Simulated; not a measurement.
## Se on Ta(100): change of the work function

Wanted: Δφ(θ) for Se/Ta(100), starting from the top site.

Calculated with an electronic-structure code; plane-wave DFT, LDA, built-in PAW, in the first sound run; inputs show where later runs differ.

**1. The structure**

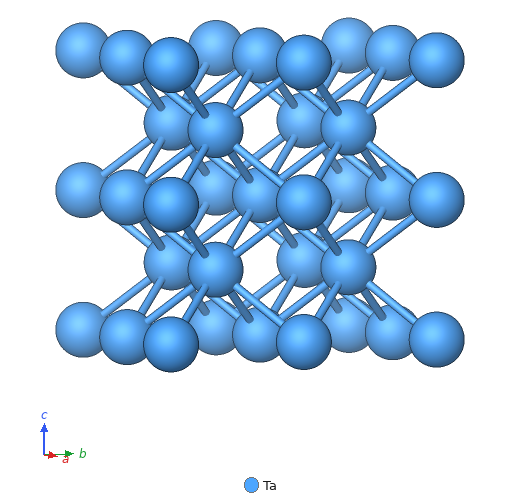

Start, viewed from the side, with the c axis up; tantalum blue. 2×2×1 cells are drawn. Some periodic images of atoms are drawn too.

The cell holds 5 atoms: 5 Ta. Cell: a = 3.310 Å, b = 3.310 Å, c = 24.620 Å, α = 90.0°, β = 90.0°, γ = 90.0°. Vacuum lies along c.

**2. The clean slab**

The bare slab comes first, as the zero from which every change is counted. The two lowest layers are held at bulk places and the upper ones relax. The dipole correction removes the false field that a one-sided slab makes across the periodic vacuum, so each face gets a flat vacuum level of its own.

The input, input.yaml:

```yaml
crystal:
  lattice:
    - [3.31, 0.0, 0.0]
    - [0.0, 3.31, 0.0]
    - [0.0, 0.0, 24.62]
  atoms:
    - { symbol: Ta, position: [0.0, 0.0, 0.3655564582] }
    - { symbol: Ta, position: [0.5, 0.5, 0.4327782291] }
    - { symbol: Ta, position: [0.0, 0.0, 0.5] }
    - { symbol: Ta, position: [0.5, 0.5, 0.5672217709] }
    - { symbol: Ta, position: [0.0, 0.0, 0.6344435418] }
kpoints:
  mp_grid: { grid: [9, 9, 1] }
hamiltonian:
  xc: lda
scf:
  occupations: { method: fermi_dirac, width: 0.1 }
  convergence: { dr2_threshold: 1.0e-08 }
efield:
  axis: 3
  dipole_correction: true
  ramp_position: 0.97
  ramp_width: 0.06
relax:
  f_tol: 0.02
  max_steps: 60
  constraints: [{ sites: [0, 1] }]
output:
  write_potential: true
  write_density: true
  volumetric_format: npy
```

Started as:

```
dft run input.yaml --threads 4 --pin off --max-ram 12288MiB --backend cpu --events-out ev --progress --plain --runs-dir out
```

Numbers of over 12 decimals in the logs are rounded to 6 here.

What it wrote:

```text
Engine: dft, aarch64-unknown-linux-gnu
Pseudopotentials: kind: paw
Pseudopotential: Ta, paw, valence charge 13, recommended cutoff 420 eV (normal), Ta.paw
Functional definition: SPW92
  exchange = slater_x
  correlation = pw_c
Crystal: 5 atoms, lattice volume = 269.739 Å³
Basis set: ecut = 420 eV, 5323 PW (Γ)
Bands: 39, of which v1, the nominal top of the filled ones, is band 33 counted from 1 (32 counted from 0)
Symmetry: 8 space group operations
k-points: 15 of 81
Non-local potential: Ta, projectors of the file, l = 0: 3, l = 1: 2, l = 2: 2, l = 3: 1
PAW form: soft (Blöchl's): semilocal exchange-correlation on the pseudo side does not see the compensation charge
PAW frozen core: Ta, regenerated for the run's functional, and the local potential with it (the file was generated under x = pbe(κ = 0.804, μ = 0.219515), c = pbe(β = 0.066725))
PAW one-centre angular grid: Ta, 590 points (default); XC on 64 Gauss nodes
Initial density: superposition of atomic densities (neutral atoms: chi_scale 0, normalization atom), corrected by the library's trained network
Initial wavefunctions: pseudopotential atomic-orbital guess
Functional: x = slater, c = lda
SCF iter   1: F=—  HF=-48408.607205 eV  |F-HF|=—  |Δ(HF+E_count)|=         —  Δρ=8.10e-3  dr2=2.28e0  ethr=1.77e-3  p=-0.000 e·Å  D=-5.18e-14 V/Å  ΔV_dip=0.00 eV  dr2_dipole=3.68e-9  V_vac-E_F(+/−)=4.44/4.44 eV  ⟨swp⟩=8.1  Hψ=2757  notcnv=0
efield: sawtooth ramp at fractional position 0.9700 (set: `efield.ramp_position`, or a place that a band, a saddle search or an elastic batch's reference lends), width 0.0600; the density the first Hamiltonian is built on has a dipole p = -0.000 e·Å; the dipole correction subtracts the counter field D = -5.18e-14 V/Å, which shifts the + side's vacuum level by +0.00 eV against the − side's; the planar-averaged density in the ramp window peaks in size at 2.5e-5 e/Å³
preconditioner: auto → LDOS  [metal: Δε(μ)=0.039 eV  Ē_g=3.294 eV  σ=0.100 eV  W_gap=0.10  n_scr=44 (ndim 8)  ℏωp=11.3 eV  f_vac=0.563  D(μ)=5.40/eV (n_scr^D=18)  β→1.0]
SCF iter   2: F=—  HF=-48408.514112 eV  |F-HF|=—  |Δ(HF+E_count)|=   9.31e-2  Δρ=3.99e-3  dr2=4.94e-1  ethr=1.77e-3  p=-0.000 e·Å  D=-8.87e-7 V/Å  ΔV_dip=0.00 eV  dr2_dipole=2.58e-9  V_vac-E_F(+/−)=4.16/4.16 eV  ⟨swp⟩=3.2  Hψ=850  notcnv=0
SCF iter   3: F=—  HF=-48408.497072 eV  |F-HF|=—  |Δ(HF+E_count)|=   1.70e-2  Δρ=6.76e-4  dr2=5.68e-3  ethr=7.59e-4  p=0.000 e·Å  D=4.39e-6 V/Å  ΔV_dip=-0.00 eV  dr2_dipole=1.26e-8  V_vac-E_F(+/−)=4.21/4.21 eV  ⟨swp⟩=1.5  Hψ=606  notcnv=0
SCF iter   4: F=—  HF=-48408.497297 eV  |F-HF|=—  |Δ(HF+E_count)|=   2.25e-4  Δρ=2.37e-4  dr2=2.98e-4  ethr=8.73e-6  p=0.000 e·Å  D=4.21e-6 V/Å  ΔV_dip=-0.00 eV  dr2_dipole=1.00e-9  V_vac-E_F(+/−)=4.19/4.19 eV  ⟨swp⟩=2.3  Hψ=809  notcnv=0
SCF iter   5: F=—  HF=-48408.497294 eV  |F-HF|=—  |Δ(HF+E_count)|=   3.11e-6  Δρ=5.94e-5  dr2=1.92e-5  ethr=4.59e-7  p=0.000 e·Å  D=1.52e-6 V/Å  ΔV_dip=-0.00 eV  dr2_dipole=4.63e-12  V_vac-E_F(+/−)=4.19/4.19 eV  ⟨swp⟩=2.6  Hψ=895  notcnv=0
SCF iter   6: F=—  HF=-48408.497294 eV  |F-HF|=—  |Δ(HF+E_count)|=   7.62e-8  Δρ=1.53e-5  dr2=3.75e-6  ethr=2.96e-8  p=0.000 e·Å  D=4.09e-7 V/Å  ΔV_dip=-0.00 eV  dr2_dipole=1.04e-11  V_vac-E_F(+/−)=4.19/4.19 eV  ⟨swp⟩=2.9  Hψ=1017  notcnv=0
SCF iter   7: F=—  HF=-48408.497364 eV  |F-HF|=—  |Δ(HF+E_count)|=   7.04e-5  Δρ=4.20e-6  dr2=1.92e-7  ethr=5.77e-9  p=0.000 e·Å  D=1.80e-7 V/Å  ΔV_dip=-0.00 eV  dr2_dipole=1.58e-12  V_vac-E_F(+/−)=4.19/4.19 eV  ⟨swp⟩=2.5  Hψ=893  notcnv=0
SCF iter   8: F=—  HF=-48408.497364 eV  |F-HF|=—  |Δ(HF+E_count)|=   1.57e-8  Δρ=1.06e-6  dr2=1.32e-8  ethr=2.95e-10  p=0.000 e·Å  D=7.69e-8 V/Å  ΔV_dip=-0.00 eV  dr2_dipole=1.03e-13  V_vac-E_F(+/−)=4.19/4.19 eV  ⟨swp⟩=2.2  Hψ=904  notcnv=0
SCF iter   9: F=-48408.497364 eV  HF=-48408.497364 eV  |F-HF|=2.11e-10  |Δ(HF+E_count)|=   1.05e-9  Δρ=3.38e-7  dr2=6.81e-10  ethr=1.54e-11  p=0.000 e·Å  D=1.92e-8 V/Å  ΔV_dip=-0.00 eV  dr2_dipole=4.28e-14  V_vac-E_F(+/−)=4.19/4.19 eV  ⟨swp⟩=10.5  Hψ=4083  notcnv=0
SCF 1 converged in 9 iterations: F = -48408.497364 eV  dr2 = 6.81e-10
  greatest PAW one-centre occupation: 1.000 electrons in one spin orbital (limit 2), on the Ta atom at site 3 (counted from 0), in its partial waves of l = 0
relax step   1: F+E_penalty+E_count = -48408.49736406 eV  Δ(F+E_penalty+E_count) = +0.000e0 eV  max|allowed force component| = 2.084e0 eV/Å  Δτ_max = 0.0000 Å  (9 SCF iters, accepted)
Initial density: handed on by an earlier stage of this run
Initial wavefunctions: those handed on with the density
SCF iter   1: F=—  HF=-48408.972342 eV  |F-HF|=—  |Δ(HF+E_count)|=         —  Δρ=1.17e-2  dr2=2.14e0  ethr=3.10e-3  p=0.000 e·Å  D=3.18e-7 V/Å  ΔV_dip=-0.00 eV  dr2_dipole=2.68e-1  V_vac-E_F(+/−)=4.28/4.28 eV  ⟨swp⟩=5.7  Hψ=1553  notcnv=0
efield: sawtooth ramp at fractional position 0.9700 (set: `efield.ramp_position`, or a place that a band, a saddle search or an elastic batch's reference lends), width 0.0600; the density the first Hamiltonian is built on has a dipole p = 0.000 e·Å; the dipole correction subtracts the counter field D = 3.18e-7 V/Å, which shifts the + side's vacuum level by -0.00 eV against the − side's; the planar-averaged density in the ramp window peaks in size at 1.8e-6 e/Å³
preconditioner: auto → LDOS  [metal: Δε(μ)=0.055 eV  Ē_g=3.378 eV  σ=0.100 eV  W_gap=0.14  n_scr=44 (ndim 8)  ℏωp=11.3 eV  f_vac=0.573  D(μ)=4.94/eV (n_scr^D=14)  β→1.0]
SCF iter   2: F=—  HF=-48408.836855 eV  |F-HF|=—  |Δ(HF+E_count)|=   1.35e-1  Δρ=5.68e-3  dr2=3.61e-1  ethr=3.10e-3  p=0.021 e·Å  D=1.41e-2 V/Å  ΔV_dip=-0.35 eV  dr2_dipole=1.05e-1  V_vac-E_F(+/−)=3.89/4.24 eV  ⟨swp⟩=2.9  Hψ=901  notcnv=0
SCF iter   3: F=—  HF=-48408.803670 eV  |F-HF|=—  |Δ(HF+E_count)|=   3.32e-2  Δρ=1.75e-3  dr2=3.94e-2  ethr=5.55e-4  p=0.010 e·Å  D=6.83e-3 V/Å  ΔV_dip=-0.17 eV  dr2_dipole=7.99e-4  V_vac-E_F(+/−)=4.05/4.22 eV  ⟨swp⟩=2.8  Hψ=882  notcnv=0
SCF iter   4: F=—  HF=-48408.798633 eV  |F-HF|=—  |Δ(HF+E_count)|=   5.04e-3  Δρ=3.37e-4  dr2=1.85e-3  ethr=6.07e-5  p=0.012 e·Å  D=8.15e-3 V/Å  ΔV_dip=-0.20 eV  dr2_dipole=3.21e-4  V_vac-E_F(+/−)=4.00/4.20 eV  ⟨swp⟩=2.5  Hψ=850  notcnv=0
SCF iter   5: F=—  HF=-48408.798399 eV  |F-HF|=—  |Δ(HF+E_count)|=   2.33e-4  Δρ=7.82e-5  dr2=3.18e-5  ethr=2.85e-6  p=0.013 e·Å  D=8.41e-3 V/Å  ΔV_dip=-0.21 eV  dr2_dipole=3.84e-6  V_vac-E_F(+/−)=3.99/4.20 eV  ⟨swp⟩=2.1  Hψ=819  notcnv=0
[...]
SCF iter   4: F=—  HF=-48408.884426 eV  |F-HF|=—  |Δ(HF+E_count)|=   3.68e-3  Δρ=7.97e-4  dr2=1.74e-2  ethr=1.19e-5  p=0.019 e·Å  D=1.28e-2 V/Å  ΔV_dip=-0.32 eV  dr2_dipole=4.90e-3  V_vac-E_F(+/−)=3.90/4.22 eV  ⟨swp⟩=3.1  Hψ=1250  notcnv=0
SCF iter   5: F=—  HF=-48408.883532 eV  |F-HF|=—  |Δ(HF+E_count)|=   8.94e-4  Δρ=2.20e-4  dr2=1.37e-3  ethr=1.19e-5  p=0.015 e·Å  D=1.03e-2 V/Å  ΔV_dip=-0.25 eV  dr2_dipole=1.52e-4  V_vac-E_F(+/−)=3.95/4.21 eV  ⟨swp⟩=2.0  Hψ=673  notcnv=0
SCF iter   6: F=—  HF=-48408.883489 eV  |F-HF|=—  |Δ(HF+E_count)|=   4.26e-5  Δρ=3.79e-5  dr2=1.45e-5  ethr=2.10e-6  p=0.014 e·Å  D=9.42e-3 V/Å  ΔV_dip=-0.23 eV  dr2_dipole=2.25e-7  V_vac-E_F(+/−)=3.97/4.20 eV  ⟨swp⟩=1.9  Hψ=647  notcnv=0
SCF iter   7: F=—  HF=-48408.883497 eV  |F-HF|=—  |Δ(HF+E_count)|=   7.18e-6  Δρ=2.54e-5  dr2=1.51e-5  ethr=2.23e-8  p=0.013 e·Å  D=9.04e-3 V/Å  ΔV_dip=-0.22 eV  dr2_dipole=1.41e-6  V_vac-E_F(+/−)=3.98/4.20 eV  ⟨swp⟩=3.0  Hψ=1081  notcnv=0
SCF iter   8: F=—  HF=-48408.883491 eV  |F-HF|=—  |Δ(HF+E_count)|=   5.90e-6  Δρ=4.66e-6  dr2=3.55e-7  ethr=2.23e-8  p=0.013 e·Å  D=9.01e-3 V/Å  ΔV_dip=-0.22 eV  dr2_dipole=9.58e-9  V_vac-E_F(+/−)=3.98/4.20 eV  ⟨swp⟩=1.6  Hψ=609  notcnv=0
SCF iter   9: F=—  HF=-48408.883568 eV  |F-HF|=—  |Δ(HF+E_count)|=   7.75e-5  Δρ=1.58e-6  dr2=3.11e-8  ethr=5.46e-10  p=0.013 e·Å  D=8.98e-3 V/Å  ΔV_dip=-0.22 eV  dr2_dipole=1.64e-9  V_vac-E_F(+/−)=3.98/4.20 eV  ⟨swp⟩=2.3  Hψ=813  notcnv=0
SCF iter  10: F=-48408.883568 eV  HF=-48408.883568 eV  |F-HF|=6.69e-10  |Δ(HF+E_count)|=  7.28e-10  Δρ=3.45e-7  dr2=1.03e-9  ethr=1.54e-11  p=0.013 e·Å  D=8.98e-3 V/Å  ΔV_dip=-0.22 eV  dr2_dipole=2.02e-10  V_vac-E_F(+/−)=3.98/4.20 eV  ⟨swp⟩=10.9  Hψ=4363  notcnv=0
SCF 3 converged in 10 iterations: F = -48408.883568 eV  dr2 = 1.03e-9
relax step   3: F+E_penalty+E_count = -48408.88356817 eV  Δ(F+E_penalty+E_count) = -8.511e-2 eV  max|allowed force component| = 4.219e-1 eV/Å  Δτ_max = 0.1950 Å  (10 SCF iters, accepted)
[...]
relax step   4: F+E_penalty+E_count = -48408.89031524 eV  Δ(F+E_penalty+E_count) = -6.747e-3 eV  max|allowed force component| = 4.960e-2 eV/Å  Δτ_max = 0.0317 Å  (8 SCF iters, accepted)
SCF iter   1: F=—  HF=-48408.890391 eV  |F-HF|=—  |Δ(HF+E_count)|=         —  Δρ=2.38e-4  dr2=4.03e-4  ethr=2.96e-5  p=0.013 e·Å  D=8.60e-3 V/Å  ΔV_dip=-0.21 eV  dr2_dipole=4.38e-6  V_vac-E_F(+/−)=3.99/4.20 eV  ⟨swp⟩=1.6  Hψ=850  notcnv=0
efield: sawtooth ramp at fractional position 0.9700 (set: `efield.ramp_position`, or a place that a band, a saddle search or an elastic batch's reference lends), width 0.0600; the density the first Hamiltonian is built on has a dipole p = 0.013 e·Å; the dipole correction subtracts the counter field D = 8.60e-3 V/Å, which shifts the + side's vacuum level by -0.21 eV against the − side's; the planar-averaged density in the ramp window peaks in size at 2.9e-6 e/Å³
preconditioner: auto → LDOS  [metal: Δε(μ)=0.004 eV  Ē_g=3.418 eV  σ=0.100 eV  W_gap=0.01  n_scr=44 (ndim 8)  ℏωp=11.3 eV  f_vac=0.580  D(μ)=4.68/eV (n_scr^D=12)  β→1.0]
SCF iter   2: F=—  HF=-48408.890369 eV  |F-HF|=—  |Δ(HF+E_count)|=   2.14e-5  Δρ=1.23e-4  dr2=1.76e-4  ethr=6.20e-7  p=0.013 e·Å  D=8.78e-3 V/Å  ΔV_dip=-0.22 eV  dr2_dipole=7.91e-6  V_vac-E_F(+/−)=3.98/4.20 eV  ⟨swp⟩=2.1  Hψ=909  notcnv=0
SCF iter   3: F=—  HF=-48408.890360 eV  |F-HF|=—  |Δ(HF+E_count)|=   9.14e-6  Δρ=2.61e-5  dr2=8.61e-6  ethr=2.71e-7  p=0.013 e·Å  D=8.66e-3 V/Å  ΔV_dip=-0.21 eV  dr2_dipole=2.85e-7  V_vac-E_F(+/−)=3.98/4.20 eV  ⟨swp⟩=2.1  Hψ=809  notcnv=0
SCF iter   4: F=—  HF=-48408.890431 eV  |F-HF|=—  |Δ(HF+E_count)|=   7.08e-5  Δρ=5.97e-6  dr2=2.11e-7  ethr=1.33e-8  p=0.013 e·Å  D=8.67e-3 V/Å  ΔV_dip=-0.21 eV  dr2_dipole=4.62e-8  V_vac-E_F(+/−)=3.98/4.20 eV  ⟨swp⟩=2.7  Hψ=980  notcnv=0
SCF iter   5: F=—  HF=-48408.890431 eV  |F-HF|=—  |Δ(HF+E_count)|=   1.15e-7  Δρ=1.74e-6  dr2=1.47e-8  ethr=3.25e-10  p=0.013 e·Å  D=8.66e-3 V/Å  ΔV_dip=-0.21 eV  dr2_dipole=4.01e-11  V_vac-E_F(+/−)=3.98/4.20 eV  ⟨swp⟩=2.1  Hψ=858  notcnv=0
SCF iter   6: F=-48408.890431 eV  HF=-48408.890431 eV  |F-HF|=2.40e-10  |Δ(HF+E_count)|=   4.74e-9  Δρ=5.39e-7  dr2=1.85e-9  ethr=1.54e-11  p=0.013 e·Å  D=8.66e-3 V/Å  ΔV_dip=-0.21 eV  dr2_dipole=3.33e-10  V_vac-E_F(+/−)=3.98/4.20 eV  ⟨swp⟩=10.6  Hψ=4423  notcnv=0
SCF 5 converged in 6 iterations: F = -48408.890431 eV  dr2 = 1.85e-9
relax step   5: F+E_penalty+E_count = -48408.89043128 eV  Δ(F+E_penalty+E_count) = -1.160e-4 eV  max|allowed force component| = 4.166e-3 eV/Å  Δτ_max = 0.0051 Å  (6 SCF iters, accepted)
NSCF: frozen V_eff on 15 k-points
the band table was solved once a step of the walk had ended and its energy, with any forces and stress, was formed, with the checks that follow a solve (2733 applications of the Hamiltonian). They found nothing against the state; the energy, forces and stress were not computed again (output.eigenvalues in the input reference)
WARN: The output density's exchange-correlation potential varies sharply where the density is thin. Do not read a vacuum level from v_tot or v_xc, or from such a field of the output density. On a cell that repeats whose density bears no net charge and no dipole along the vacuum's axis use v_es (v_loc + v_h of the components); under efield.dipole_correction with no amplitude use v_es + v_field, which holds any externa [...]
SCF converged after 6 iterations
Free energy (F): -48408.890431 eV
Harris-Foulkes:  -48408.890431 eV  (|F-HF|=2.40e-10)
Internal energy: -48408.733886 eV  (E = F + TS)
E sigma→0 (E₀):  -48408.812159 eV
Entropy (-TS):   -0.156545 eV (-31.309 meV/atom)
Fermi energy:    3.606962 eV
Dipole field:    D = 0.008641 V/Å  (p = 0.012881 e·Å, saw-weighted, corrected)
Work function:   Φ+ = 3.9830 eV   Φ− = 4.1957 eV
Levels:          The Fermi level and band energies are counted from a zero that moves with the ramp; work functions are not
--- Per-component energies (eV) ---
  E_band       = -1513.077664
  E_kinetic    = 1826.077198
  E_local      = -69519.342438  (includes V_loc(G=0)·N_el)
  E_nonlocal   = 104.334630
  E_hartree    = 33839.450982
  E_xc         = -1079.174322
  E_vxc        = -1013.924160  (∫ρ·V_xc dr)
  E_paw        = -40744.057951  (= ΣΔE_a)
  E_vpaw       = -589.188877  (= ΣTr[D̂ρ^β])
  E_aug_tail   = 0.000724  (compensation charges beyond the density's cutoff)
  E_efield     = 0.000056  (sawtooth field / dipole correction)
  E_vefield    = 0.062683  (∫n·V_field dr)
  E_ewald      = 27162.682722
  E_core_change = 1.294514  (= ΣΔE_core)
  E_smearing   = -0.156545  (= −TS)
  E_closure    = 0.000000  (closes the sum)
  Σ components = -48408.890431   (vs F -48408.890431, Δ=0.00e0)
--- Forces (eV/Å), atoms counted from 1 ---
  atom   1  Ta    -0.00000000     0.00000000     2.05696255
  atom   2  Ta    -0.00000000     0.00000000    -2.06111694
  atom   3  Ta    -0.00000000     0.00000000    -0.00342773
  atom   4  Ta    -0.00000000     0.00000000     0.00416645
  atom   5  Ta    -0.00000000     0.00000000     0.00333609
  max |Σ_I F_I| component: 7.96e-5 eV/Å
--- Band table (eV; the first three rows and the last of 15) ---
  k-point 0: bands = [... 29 lower, 3.7135, 3.7926, 4.0497, 4.0497, 4.2957, 4.2957, 4.6748, 4.6748, ... 2 higher]
  k-point 1: bands = [... 29 lower, 3.3089, 3.6050, 3.6114, 4.0170, 4.1517, 4.3026, 4.4593, 4.7970, ... 2 higher]
  k-point 2: bands = [... 29 lower, 2.9385, 2.9547, 3.3948, 3.6567, 4.1227, 4.1550, 4.6955, 5.2072, ... 2 higher]
  k-point 14: bands = [... 29 lower, 2.5746, 2.6175, 3.2371, 3.4018, 5.2366, 5.3658, 5.6153, 5.6165, ... 2 higher]
--- Relaxed structure (5 steps of the walk, 5 accepted, 0 SCFs on fresh bases) ---
  F+E_penalty+E_count = -48408.89043128 eV   max|allowed force component| = 4.166e-3 eV/Å
  atoms:
    - { symbol: Ta, position: [0.0, 0.0, 0.3655564582] }
    - { symbol: Ta, position: [0.5, 0.5, 0.4327782291] }
    - { symbol: Ta, position: [0, 0.0, 0.496967] }
    - { symbol: Ta, position: [0.5, 0.5, 0.563515] }
    - { symbol: Ta, position: [0, 0.0, 0.618559] }
```

Elapsed: 18 s, on 4 threads of Arm Neoverse V1, shared host; peak memory 0.57 GiB; 71 s of CPU time.

The steps of the relaxation:

```csv
step,energy less that of the first step (eV),largest force component (eV/Å)
1,0.0000,2.0843
2,-0.3011,0.6501
3,-0.3862,0.4219
4,-0.3930,0.0496
5,-0.3931,0.0042
```

The run keeps the 8 symmetry operations that it works with, so distortions that break them were not tested.

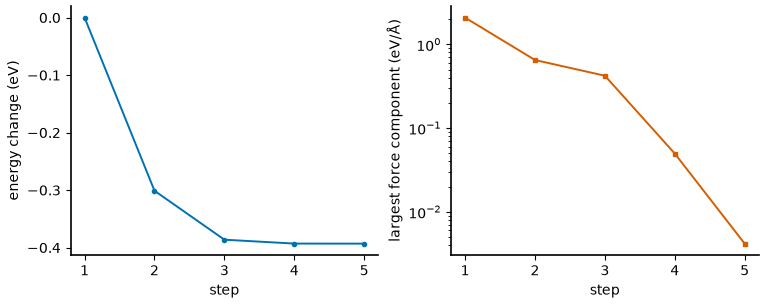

Energy and largest force along the relaxation.

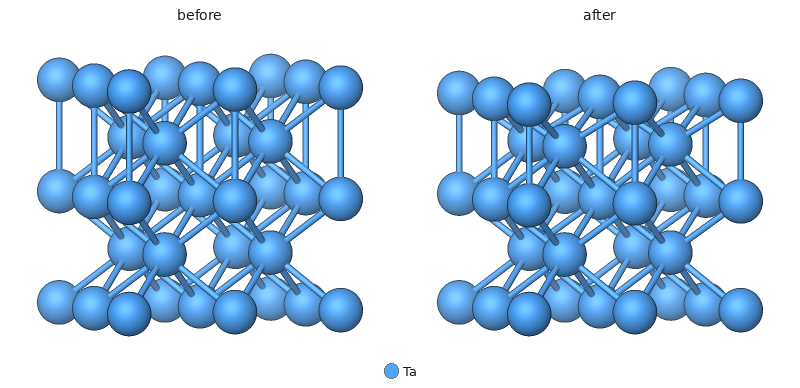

Before and after, at one scale.

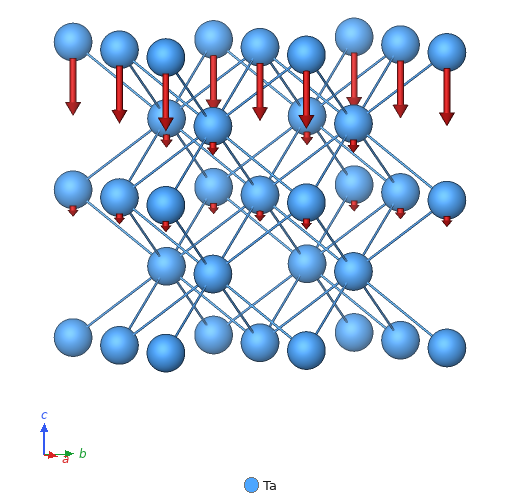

Displacements in the relaxation, exaggerated; the longest in the cell stands for 0.39 Å. 2×2×1 cells are drawn. Some periodic images of atoms are drawn too.

The atoms that moved most (Å):

```csv
atom,dx,dy,dz,length
Ta5,0.000,0.000,-0.391,0.391
Ta4,0.000,0.000,-0.091,0.091
Ta3,0.000,0.000,-0.075,0.075
```

This step gave:

```
energy at zero smearing        : -48408.8122 eV
work function, upper face      : 3.983 eV
work function, lower face      : 4.196 eV
dipole along the normal        : 0.01288 e·Å
step between the vacuum levels : -0.2127 eV
```

Running mean over 1.655 Å of the planar mean; the ramp of the sawtooth is left out. Electron's electrostatic potential energy less the Fermi level against z:

```csv
z (Å),electron's electrostatic potential energy less the Fermi level (eV)
4,4.19
6,4.08
8,-2.33
10,-9.94
12,-10.4
14,-11.5
16,-4.50
18,3.83
20,3.98
```

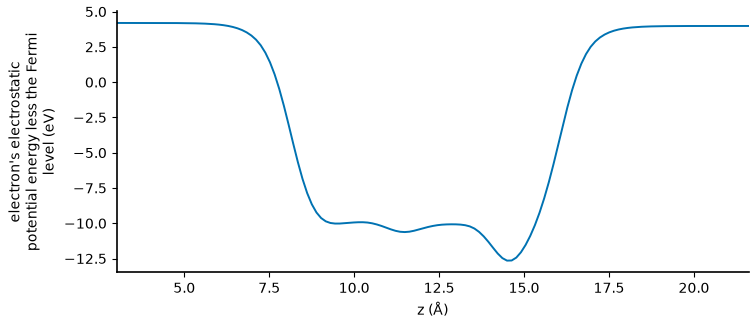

Electron's electrostatic potential energy less the Fermi level against z.

The relaxation took 5 steps and lowered the energy by 0.39 eV; the largest force on the free atoms ends at 0.0042 eV/Å.

The work function of the upper face is 3.98 eV.

(Part 1 of 6 ends here.)

[Logs are printed without paths, hosts, clocks, repeated set-up lines and the standing remarks that a program may print on its own settings, such as how far it seeks lower states.]

[Hosts, paths, dates, database ids (printed as entryN), source tags and the programs' standing remarks are cut or masked in the printed files.]

[Maps of the electrostatic potential energy from the program leave out the sawtooth potential of an applied field or a dipole correction, so their vacuum need not be flat; planar profiles and work functions include it.]
